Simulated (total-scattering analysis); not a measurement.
# Liquid Al₂O₃: G(r) peak by peak

70 atoms of liquid Al₂O₃ at 2500 K were simulated by ab initio molecular dynamics, DFT, PBE, plane waves, PAW, Langevin thermostat, no spin, fixed volume, run in the unnamed code. The density is 3.13 g/cm³, the mean pressure 6.0 GPa. All curves are averages over 1.7 ps. That is long enough for bond lengths and angles, too short for slow changes of the network. It starts from the last frame of a classical run.

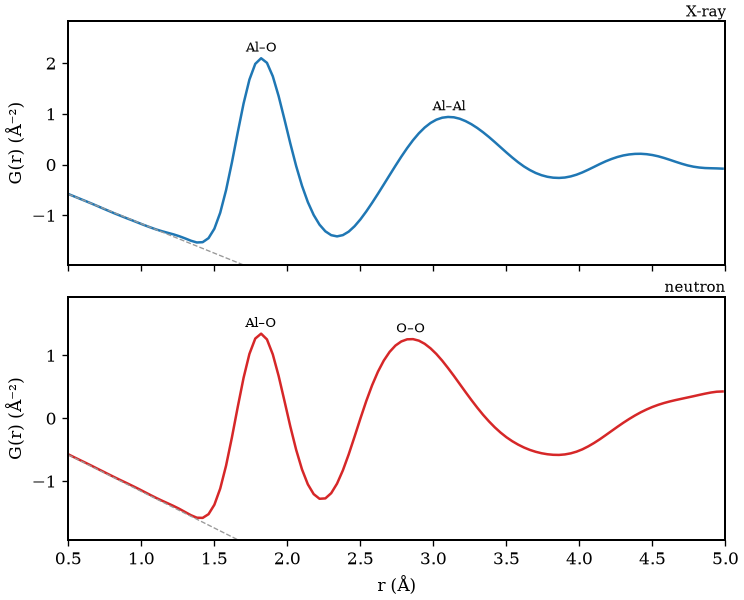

In the X-ray curve the peak at 1.82 Å comes mainly from Al–O pairs and that at 3.11 Å from Al–Al pairs. In the neutron curve the peak at 1.82 Å comes mainly from Al–O pairs and that at 2.84 Å from O–O pairs. X-rays bring out Al–Al (27 % of their weight at Q = 0, 8 % for neutrons), neutrons O–O (51 % against 23 %). The dashed line is −4πρ₀r, with 0.0926 atoms per Å³; G(r) runs along it at small r, where there are no pairs. The curves include the broadening of a measurement up to Q = 20 Å⁻¹ with a Lorch window.

Cost of the run (unnamed code, dynamics of 1534 steps, PBE, Al2O3, 70 atoms, k-mesh 1×1×1, cutoff 420 eV): 60 min of wall time on 4 threads of Intel Xeon Platinum 8488C (Sapphire Rapids), shared host.
